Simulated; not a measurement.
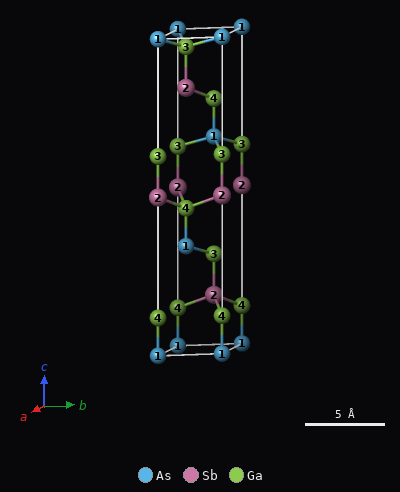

Fig. 1: The starting structure (ball-and-stick view of the cell 3 times as large as that of the calculation, set on its symmetry axes, seen slightly off an axis; atoms are numbered from 1 in the order of the input). An atom can appear more than once, as a periodic image.

# Molecular dynamics of Ga2SbAs (part 1 of 3)

The run: molecular dynamics of Ga2SbAs (R3m, 4 atoms in the cell). Method and program: DFT, r2SCAN, plane waves, PAW, no spin polarisation.

The structure was built on a prototype by a generator; it need not be a known phase. The geometry comes from this level: r2SCAN. It belongs to a series of runs on one base structure; here: npt_langevin at 300 K. Figures and captions count atoms from 1; the log counts them from 0 in places.

## Log
```
Warning: md: disabling space-group detection — thermal motion breaks the input geometry's symmetry, so no spatial operation reduces the k-mesh or symmetrises the density; time reversal is kept, so that k and −k are solved as one point where they differ and the mesh holds both, and exact exchange and, on two spinor components, a DFT+U term hold to it where the run has them: on two components no moment then forms, and a state that bears one, which a typed moment (crystal.atoms[].spin; refused beside efield: under a hybrid functional) reaches, can lie lower, under hf by electronvolts; crystal.symmetry.detect: false (a key that needs symmetry detection or time reversal refuses this as the deck is read) with time_reversal: false beside it drops time reversal too
basis.fft_grid_basis auto: the FFT boxes are laid along the combinations [[1, 0, -1], [0, 1, -1], [0, 0, 1]] of the cell's own vectors, 4.181, 4.181 and 7.236 Å long. The dense box has 32×32×54 points. Along the cell's own vectors, as sized, it would have 54×54×54, 2.85 times as many. Of the 6 symmetry operations that the crystal satisfies within crystal.symmetry.tolerance (time reversal apart; of a slab, those that keep its plane) the dense box along the cell's own vectors carries 6, and the one as laid loses 4 of those. basis.fft_grid_basis: typed keeps the cell's own vectors: state it where this run's energies or levels are differenced outside the engine with another run's, or held beside a run that keeps those vectors.
Engine: dft, aarch64-unknown-linux-gnu
Pseudopotentials: kind: paw
Pseudopotential: As, paw, valence charge 15, recommended cutoff 500 eV (meta_gga), As.paw
Pseudopotential: Sb, paw, valence charge 15, recommended cutoff 500 eV (meta_gga), Sb.paw
Pseudopotential: Ga, paw, valence charge 13, recommended cutoff 500 eV (meta_gga), Ga.paw
Functional definition: r2SCAN
  parameter k0 = 0.174
  parameter k1 = 0.065
  parameter a1 = 4.9479
  exchange = r2scan_x(k0 = k0, k1 = k1, a1 = a1)
  correlation = r2scan_c
Crystal: 4 atoms, lattice volume = 103.249 Å³
Basis set: ecut = 500 eV (smoothed over ±3.0 %; plane waves to 520.2 eV, density to 2080.8 eV), 2803 PW (Γ), FFT grids on a1−a3, a2−a3, a3, exchange–correlation on 128×128×216 points (64 copies of the dense FFT grid, shifted against one another)
Bands: 34, of which v1, the nominal top of the filled ones, is band 28 counted from 1 (27 counted from 0)
Symmetry: 1 space group operations
k-points: 36 of 64 (time reversal used)
Non-local potential: As, projectors of the file, l = 0: 2, l = 1: 2, l = 2: 3, l = 3: 1
Non-local potential: Sb, projectors of the file, l = 0: 2, l = 1: 2, l = 2: 2, l = 3: 2
Non-local potential: Ga, projectors of the file, l = 0: 2, l = 1: 2, l = 2: 3, l = 3: 1
PAW form: soft (Blöchl's): semilocal exchange-correlation on the pseudo side does not see the compensation charge
PAW frozen core: As, regenerated for the run's functional (the file was generated under x = pbe(κ = 0.804, μ = 0.2195149727645171), c = pbe(β = 0.06672455060314922))
PAW frozen core: Sb, regenerated for the run's functional (the file was generated under x = pbe(κ = 0.804, μ = 0.2195149727645171), c = pbe(β = 0.06672455060314922))
PAW frozen core: Ga, regenerated for the run's functional (the file was generated under x = pbe(κ = 0.804, μ = 0.2195149727645171), c = pbe(β = 0.06672455060314922))
PAW one-centre angular grid: As, 590 points (default); XC on 160 Gauss nodes
PAW one-centre angular grid: Sb, 590 points (default); XC on 160 Gauss nodes
PAW one-centre angular grid: Ga, 590 points (default); XC on 160 Gauss nodes
Initial density: superposition of atomic densities (neutral atoms: chi_scale 0, normalization atom), corrected by the library's trained network
Initial wavefunctions: pseudopotential atomic-orbital guess
Functional: x = r2scan, c = r2scan; τ floored in thin density (d = 2e-4 eV/Å³)
SCF iter   1: F=—  HF=-18945.271869 eV  |F-HF|=—  |Δ(HF+E_count)|=         —  Δρ=8.18e-3  dr2=2.63e-2  dr2_τ=7.60e-3  ethr=1.77e-3  ⟨swp⟩=7.0  Hψ=5251  notcnv=0
preconditioner: auto → LDOS  [insulator: Δε(μ)=0.370 eV  Ē_g=14.988 eV  σ=0.026 eV  W_gap=0.50  n_scr=28 (ndim 8)  ℏωp=21.9 eV  f_vac=0.090  D(μ)=0.60/eV (n_scr^D=2)  ε∞_Penn≈3.1  β→1.0]
SCF iter   2: F=—  HF=-18945.325582 eV  |F-HF|=—  |Δ(HF+E_count)|=   5.37e-2  Δρ=6.64e-3  dr2=3.07e-2  dr2_τ=2.16e-4  ethr=4.69e-5  ⟨swp⟩=3.4  Hψ=3046  notcnv=0  defer=48
SCF iter   3: F=—  HF=-18945.291268 eV  |F-HF|=—  |Δ(HF+E_count)|=   3.43e-2  Δρ=9.44e-4  dr2=6.28e-4  dr2_τ=4.11e-6  ethr=4.69e-5  ⟨swp⟩=3.0  Hψ=2519  notcnv=0  defer=48
SCF iter   4: F=—  HF=-18945.290837 eV  |F-HF|=—  |Δ(HF+E_count)|=   4.31e-4  Δρ=2.43e-4  dr2=1.27e-4  dr2_τ=1.25e-6  ethr=1.12e-6  ⟨swp⟩=2.0  Hψ=2352  notcnv=0  defer=48
SCF iter   5: F=—  HF=-18945.290732 eV  |F-HF|=—  |Δ(HF+E_count)|=   1.05e-4  Δρ=5.23e-5  dr2=7.38e-6  dr2_τ=1.13e-7  ethr=2.27e-7  ⟨swp⟩=2.0  Hψ=2185  notcnv=0  defer=12
automatic band count: iteration 5 solves 33 bands in place of 34: the levels show a gap, and the empty bands left out lie too high to hold charge; the band table lists the bands solved (type scf.n_extra_bands for more)
SCF iter   6: F=—  HF=-18945.290732 eV  |F-HF|=—  |Δ(HF+E_count)|=   4.01e-7  Δρ=2.30e-5  dr2=1.97e-6  dr2_τ=2.13e-8  ethr=1.32e-8  ⟨swp⟩=2.0  Hψ=2185  notcnv=0  defer=12
SCF iter   7: F=—  HF=-18945.290734 eV  |F-HF|=—  |Δ(HF+E_count)|=   2.40e-6  Δρ=8.45e-6  dr2=1.48e-7  dr2_τ=1.08e-9  ethr=3.51e-9  ⟨swp⟩=2.0  Hψ=1337  notcnv=0  defer=12
SCF iter   8: F=—  HF=-18945.290734 eV  |F-HF|=—  |Δ(HF+E_count)|=   2.79e-8  Δρ=2.40e-6  dr2=8.97e-9  dr2_τ=9.50e-11  ethr=2.64e-10  ⟨swp⟩=3.0  Hψ=2008  notcnv=0  defer=12
SCF iter   9: F=-18945.290734 eV  HF=-18945.290734 eV  |F-HF|=8.73e-11  |Δ(HF+E_count)|=   4.78e-9  Δρ=5.02e-7  dr2=2.28e-10  dr2_τ=6.60e-12  ethr=7.14e-12  ⟨swp⟩=5.0  Hψ=4661  notcnv=0
SCF 1 converged in 9 iterations: F = -18945.290734 eV  dr2 = 2.28e-10
  greatest PAW one-centre occupation: 0.999 electrons in one spin orbital (limit 2), on the As atom at site 0 (counted from 0), in its partial waves of l = 2
md step     0: t =     0.00 fs  T =   225.0 K  F+E_penalty+E_count = -18945.29073431 eV  E_kin = 0.116334 eV  conserved = -18945.29427974 eV  P_inst = 0.3822 GPa  V = 103.2490 Å³  selection 1  (9 SCF iters)
Crystal: 4 atoms, lattice volume = 103.169 Å³
Basis set: ecut = 500 eV (smoothed over ±3.0 %; plane waves to 520.2 eV, density to 2080.8 eV), 2791 PW (Γ), FFT grids on a1−a3, a2−a3, a3, exchange–correlation on 128×128×216 points (64 copies of the dense FFT grid, shifted against one another)
Initial density: handed on by an earlier stage of this run
Initial wavefunctions: those handed on with the density
iter 1 solved again at ethr=1.01e-6 eV; its pass at ethr=3.10e-3 eV (dr2=5.64e-4 eV) is discarded
SCF iter   1: F=—  HF=-18945.286341 eV  |F-HF|=—  |Δ(HF+E_count)|=         —  Δρ=1.02e-3  dr2=5.17e-4  dr2_τ=1.97e-3  ethr=1.01e-6  ⟨swp⟩=3.0  Hψ=6612  notcnv=0
automatic band count: iteration 1 solves 32 bands in place of 34: the levels show a gap, and the empty bands left out lie too high to hold charge; the band table lists the bands solved (type scf.n_extra_bands for more)
preconditioner: auto → LDOS  [metal: Δε(μ)=0.050 eV  Ē_g=14.075 eV  σ=0.026 eV  W_gap=0.44  n_scr=28 (ndim 8)  ℏωp=21.9 eV  f_vac=0.089  D(μ)=0.49/eV (n_scr^D=2)  β→1.0]
SCF iter   2: F=—  HF=-18945.289104 eV  |F-HF|=—  |Δ(HF+E_count)|=   2.76e-3  Δρ=5.23e-4  dr2=5.30e-4  dr2_τ=8.88e-6  ethr=9.24e-7  ⟨swp⟩=8.1  Hψ=4403  notcnv=0  defer=48
automatic band count: iteration 2 solves 34 bands in place of 32: the levels no longer show a gap clear of their residuals, so the SCF keeps every band
SCF iter   3: F=—  HF=-18945.288949 eV  |F-HF|=—  |Δ(HF+E_count)|=   1.55e-4  Δρ=1.74e-4  dr2=4.80e-5  dr2_τ=2.87e-7  ethr=9.24e-7  ⟨swp⟩=2.0  Hψ=2341  notcnv=0  defer=48
SCF iter   4: F=—  HF=-18945.288951 eV  |F-HF|=—  |Δ(HF+E_count)|=   2.30e-6  Δρ=8.12e-5  dr2=2.46e-5  dr2_τ=1.78e-7  ethr=8.57e-8  ⟨swp⟩=2.0  Hψ=2007  notcnv=0  defer=48
SCF iter   5: F=—  HF=-18945.288949 eV  |F-HF|=—  |Δ(HF+E_count)|=   2.60e-6  Δρ=2.07e-5  dr2=7.44e-7  dr2_τ=2.00e-8  ethr=4.39e-8  ⟨swp⟩=3.0  Hψ=2052  notcnv=0  defer=48
SCF iter   6: F=—  HF=-18945.288951 eV  |F-HF|=—  |Δ(HF+E_count)|=   2.23e-6  Δρ=4.36e-6  dr2=2.12e-8  dr2_τ=1.21e-9  ethr=1.33e-9  ⟨swp⟩=2.0  Hψ=2005  notcnv=0  defer=48
SCF iter   7: F=-18945.288951 eV  HF=-18945.288951 eV  |F-HF|=5.09e-11  |Δ(HF+E_count)|=   2.88e-9  Δρ=1.62e-6  dr2=1.86e-9  dr2_τ=3.83e-11  ethr=7.14e-12  ⟨swp⟩=5.0  Hψ=5180  notcnv=0
SCF 2 converged in 7 iterations: F = -18945.288951 eV  dr2 = 1.86e-9
md step     1: t =     3.00 fs  T =   252.4 K  F+E_penalty+E_count = -18945.28895081 eV  E_kin = 0.130477 eV  conserved = -18945.29435737 eV  P_inst = 0.4432 GPa  V = 103.1694 Å³  selection 1  (7 SCF iters)
[... from here on the SCF iterations and repeated set-up lines of each step are left out, up to the last step ...]
SCF 3 converged in 7 iterations: F = -18945.283454 eV  dr2 = 2.13e-9
md step     2: t =     6.00 fs  T =   254.2 K  F+E_penalty+E_count = -18945.28345353 eV  E_kin = 0.131428 eV  conserved = -18945.29434689 eV  P_inst = 0.5448 GPa  V = 103.0132 Å³  selection 1  (7 SCF iters)
SCF 4 converged in 8 iterations: F = -18945.274363 eV  dr2 = 2.17e-10
md step     3: t =     9.00 fs  T =   243.3 K  F+E_penalty+E_count = -18945.27436282 eV  E_kin = 0.125779 eV  conserved = -18945.29435995 eV  P_inst = 0.6439 GPa  V = 102.8677 Å³  selection 1  (8 SCF iters)
SCF 5 converged in 7 iterations: F = -18945.261472 eV  dr2 = 1.78e-9
md step     4: t =    12.00 fs  T =   221.3 K  F+E_penalty+E_count = -18945.26147184 eV  E_kin = 0.114399 eV  conserved = -18945.29431545 eV  P_inst = 0.7634 GPa  V = 102.6986 Å³  selection 1  (7 SCF iters)
SCF 6 converged in 6 iterations: F = -18945.246631 eV  dr2 = 9.59e-10
md step     5: t =    15.00 fs  T =   181.6 K  F+E_penalty+E_count = -18945.24663063 eV  E_kin = 0.093913 eV  conserved = -18945.29417554 eV  P_inst = 0.8537 GPa  V = 102.5686 Å³  selection 1  (6 SCF iters)
SCF 7 converged in 5 iterations: F = -18945.230563 eV  dr2 = 1.51e-9
md step     6: t =    18.00 fs  T =   174.3 K  F+E_penalty+E_count = -18945.23056336 eV  E_kin = 0.090141 eV  conserved = -18945.29415874 eV  P_inst = 0.9535 GPa  V = 102.4579 Å³  selection 1  (5 SCF iters)
SCF 8 converged in 6 iterations: F = -18945.212742 eV  dr2 = 7.70e-10
md step     7: t =    21.00 fs  T =   161.4 K  F+E_penalty+E_count = -18945.21274179 eV  E_kin = 0.083458 eV  conserved = -18945.29411237 eV  P_inst = 1.0730 GPa  V = 102.3250 Å³  selection 1  (6 SCF iters)
SCF 9 converged in 6 iterations: F = -18945.195963 eV  dr2 = 3.40e-10
md step     8: t =    24.00 fs  T =   125.5 K  F+E_penalty+E_count = -18945.19596275 eV  E_kin = 0.064911 eV  conserved = -18945.29399757 eV  P_inst = 1.1596 GPa  V = 102.2223 Å³  selection 1  (6 SCF iters)
SCF 10 converged in 6 iterations: F = -18945.184078 eV  dr2 = 4.29e-10
md step     9: t =    27.00 fs  T =    95.9 K  F+E_penalty+E_count = -18945.18407765 eV  E_kin = 0.049591 eV  conserved = -18945.29391354 eV  P_inst = 1.2088 GPa  V = 102.1629 Å³  selection 1  (6 SCF iters)
SCF 11 converged in 6 iterations: F = -18945.176841 eV  dr2 = 3.78e-9
md step    10: t =    30.00 fs  T =   123.2 K  F+E_penalty+E_count = -18945.17684084 eV  E_kin = 0.063722 eV  conserved = -18945.29390482 eV  P_inst = 1.2299 GPa  V = 102.1780 Å³  selection 1  (6 SCF iters)
SCF 12 converged in 6 iterations: F = -18945.173211 eV  dr2 = 7.41e-10
md step    11: t =    33.00 fs  T =   151.9 K  F+E_penalty+E_count = -18945.17321059 eV  E_kin = 0.078537 eV  conserved = -18945.29388576 eV  P_inst = 1.2278 GPa  V = 102.2161 Å³  selection 1  (6 SCF iters)
SCF 13 converged in 6 iterations: F = -18945.172137 eV  dr2 = 1.71e-9
md step    12: t =    36.00 fs  T =   161.7 K  F+E_penalty+E_count = -18945.17213691 eV  E_kin = 0.083595 eV  conserved = -18945.29395187 eV  P_inst = 1.1793 GPa  V = 102.3116 Å³  selection 1  (6 SCF iters)
SCF 14 converged in 5 iterations: F = -18945.173354 eV  dr2 = 3.18e-9
md step    13: t =    39.00 fs  T =   199.2 K  F+E_penalty+E_count = -18945.17335439 eV  E_kin = 0.103009 eV  conserved = -18945.29397226 eV  P_inst = 1.0889 GPa  V = 102.4988 Å³  selection 1  (5 SCF iters)
SCF 15 converged in 6 iterations: F = -18945.176534 eV  dr2 = 1.19e-9
md step    14: t =    42.00 fs  T =   204.7 K  F+E_penalty+E_count = -18945.17653446 eV  E_kin = 0.105817 eV  conserved = -18945.29401053 eV  P_inst = 0.9563 GPa  V = 102.7168 Å³  selection 1  (6 SCF iters)
SCF 16 converged in 5 iterations: F = -18945.180531 eV  dr2 = 3.77e-9
md step    15: t =    45.00 fs  T =   254.1 K  F+E_penalty+E_count = -18945.18053118 eV  E_kin = 0.131356 eV  conserved = -18945.29397792 eV  P_inst = 0.8275 GPa  V = 102.9635 Å³  selection 1  (5 SCF iters)
SCF 17 converged in 6 iterations: F = -18945.186142 eV  dr2 = 8.01e-10
md step    16: t =    48.00 fs  T =   238.6 K  F+E_penalty+E_count = -18945.18614173 eV  E_kin = 0.123350 eV  conserved = -18945.29395431 eV  P_inst = 0.6455 GPa  V = 103.2302 Å³  selection 1  (6 SCF iters)
SCF 18 converged in 6 iterations: F = -18945.193748 eV  dr2 = 5.49e-10
md step    17: t =    51.00 fs  T =   255.2 K  F+E_penalty+E_count = -18945.19374826 eV  E_kin = 0.131930 eV  conserved = -18945.29402839 eV  P_inst = 0.4521 GPa  V = 103.5255 Å³  selection 1  (6 SCF iters)
SCF 19 converged in 5 iterations: F = -18945.202467 eV  dr2 = 2.73e-9
md step    18: t =    54.00 fs  T =   281.5 K  F+E_penalty+E_count = -18945.20246660 eV  E_kin = 0.145526 eV  conserved = -18945.29405410 eV  P_inst = 0.2332 GPa  V = 103.8652 Å³  selection 1  (5 SCF iters)
SCF 20 converged in 5 iterations: F = -18945.210084 eV  dr2 = 1.68e-9
md step    19: t =    57.00 fs  T =   245.4 K  F+E_penalty+E_count = -18945.21008398 eV  E_kin = 0.126865 eV  conserved = -18945.29400635 eV  P_inst = -0.0145 GPa  V = 104.2114 Å³  selection 1  (5 SCF iters)
SCF 21 converged in 7 iterations: F = -18945.217840 eV  dr2 = 1.94e-9
md step    20: t =    60.00 fs  T =   304.7 K  F+E_penalty+E_count = -18945.21783998 eV  E_kin = 0.157518 eV  conserved = -18945.29404857 eV  P_inst = -0.1672 GPa  V = 104.4969 Å³  selection 1  (7 SCF iters)
SCF 22 converged in 6 iterations: F = -18945.226293 eV  dr2 = 1.04e-9
md step    21: t =    63.00 fs  T =   282.7 K  F+E_penalty+E_count = -18945.22629286 eV  E_kin = 0.146181 eV  conserved = -18945.29406633 eV  P_inst = -0.3269 GPa  V = 104.7266 Å³  selection 1  (6 SCF iters)
SCF 23 converged in 10 iterations: F = -18945.234189 eV  dr2 = 4.45e-10
md step    22: t =    66.00 fs  T =   279.4 K  F+E_penalty+E_count = -18945.23418880 eV  E_kin = 0.144460 eV  conserved = -18945.29417972 eV  P_inst = -0.4626 GPa  V = 104.9324 Å³  selection 2  (10 SCF iters)
SCF 24 converged in 7 iterations: F = -18945.239648 eV  dr2 = 2.80e-9
md step    23: t =    69.00 fs  T =   294.1 K  F+E_penalty+E_count = -18945.23964797 eV  E_kin = 0.152056 eV  conserved = -18945.29428114 eV  P_inst = -0.5556 GPa  V = 105.0935 Å³  selection 2  (7 SCF iters)
SCF 25 converged in 7 iterations: F = -18945.242888 eV  dr2 = 7.23e-10
md step    24: t =    72.00 fs  T =   300.6 K  F+E_penalty+E_count = -18945.24288762 eV  E_kin = 0.155415 eV  conserved = -18945.29430087 eV  P_inst = -0.6224 GPa  V = 105.2159 Å³  selection 2  (7 SCF iters)
SCF 26 converged in 6 iterations: F = -18945.245238 eV  dr2 = 9.30e-10
```

The r2SCAN dynamics run behind this (4 atoms in its input) took 5.6 min on 4 threads of Arm Neoverse V1, with a peak memory of 0.77 GiB. The command was `dft run input.yaml --threads 4 --pin off --max-ram 3686MiB --backend cpu --events-out ev --progress --plain --runs-dir out`. The host was shared, so the time is rough. The program was a development build.
